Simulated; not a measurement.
# C$_{2}$H$_{6}$ClF$_{3}$O$_{2}$W: what the fields show

```tsv
atom	x (Å)	y (Å)	z (Å)
C	2.0716	0.0720	-1.8343
O	0.8529	-0.1612	-1.1916
W	-0.5120	0.6039	-0.2502
F	-1.7883	0.1751	-1.5384
F	-0.1810	2.2093	-1.1494
F	-1.8093	1.5859	0.6707
Cl	1.0270	1.3004	1.3653
O	-0.9188	-0.8407	0.7899
C	-1.3883	-1.2582	2.0381
H	2.8388	0.2374	-1.0721
H	1.9859	0.9600	-2.4656
H	2.3294	-0.7984	-2.4392
H	-1.6235	-2.3224	1.9943
H	-2.2798	-0.6839	2.3022
H	-0.6045	-1.0793	2.7801
```

Geometry: PBE0-D4/def2-TZVP; core potentials replace the inner electrons of W.

All numbers below come from RKS PBE0-D4/def2-TZVPP.

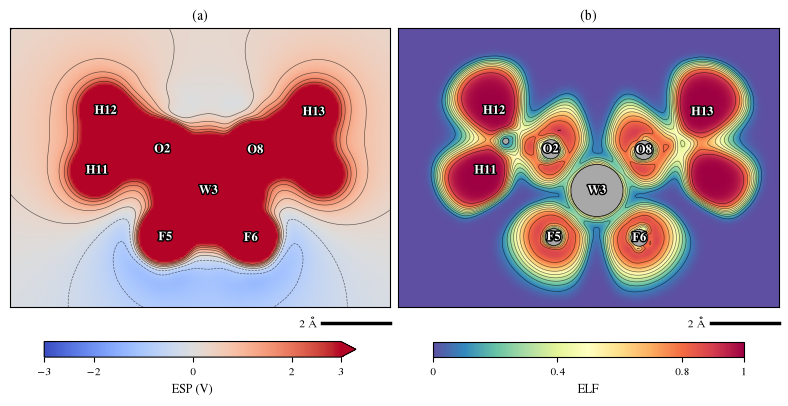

Figure 1. (a) electrostatic potential; (b) ELF on the plane of atoms O2, W3 and F5. Grey discs cover the atomic cores in the ELF map.

Question: What do the fields say about this system?

Answer: The plane passes through O, W, F and H nuclei. W–O (1.83 Å): the ELF peaks at about 0.80 in the valence shell of O, 0.5 Å from its nucleus, and drops to about 0.25 between the two atoms. W–F (1.87 Å): the ELF peaks at about 0.85 in the valence shell of F, 0.5 Å from its nucleus, and drops to about 0.25 between the two atoms. In this plane, outside the dense part of the molecule, the potential is most negative (−1.3 V) near F5 and F6.

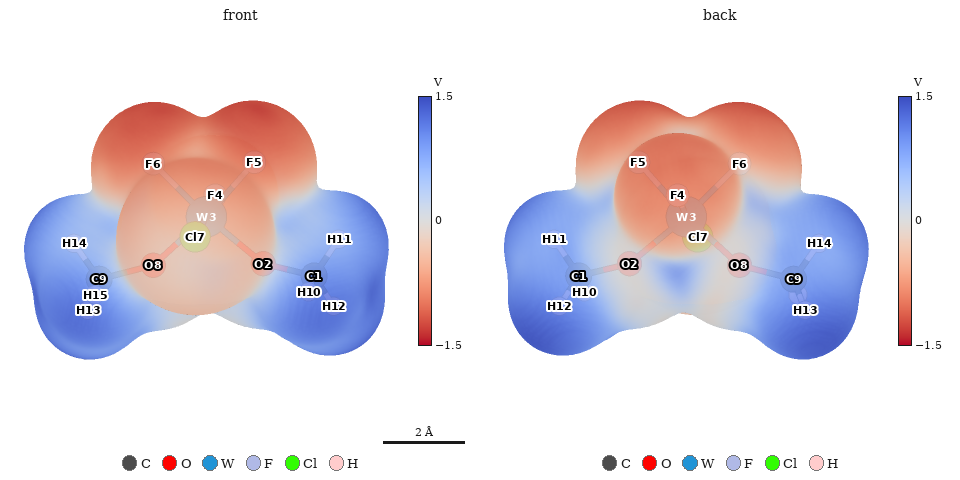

Figure 2. The molecular electrostatic potential painted on the density surface at 0.002 e/bohr³, seen from the front and from behind; red is negative and blue positive.

Question: Describe the electrostatic potential map.

Answer: The most negative region (about −1.2 V, or −28 kcal/mol for a unit charge) lies over F5 and F6, the most positive (about +1.4 V, or +32 kcal/mol for a unit charge) over H12 and H13.

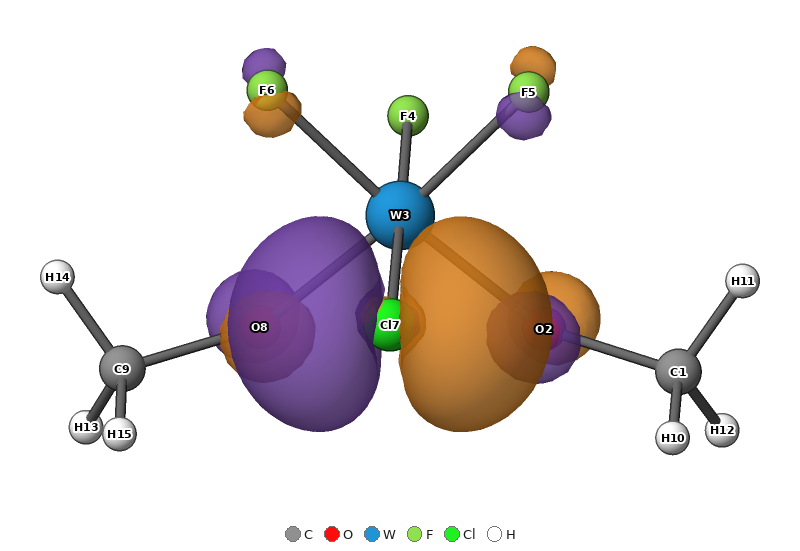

Figure 3. The HOMO−1 at ±0.15 Å⁻³ᐟ² (orange and purple are the two phases), seen at a tilt.

Question: Describe this orbital and give its energy.

Answer: By Hirshfeld shares it lies mainly on Cl7 (about 75 %); largely a lone pair of Cl7. Its energy is −8.91 eV.

A run of the PBE0-D4/def2-TZVPP single point behind this (15 atoms in its input) needed 2.4 s (wall time) on one NVIDIA H100 GPU, with 4 threads of AMD EPYC 7R13. The command was `dft run in.yaml --threads 4 --pin off --events-out ev --progress --plain --max-ram 46080MiB --backend cuda --devices 0, --max-vram 37GiB`. The host and GPU were shared, so the time is rough. The program was a development build.
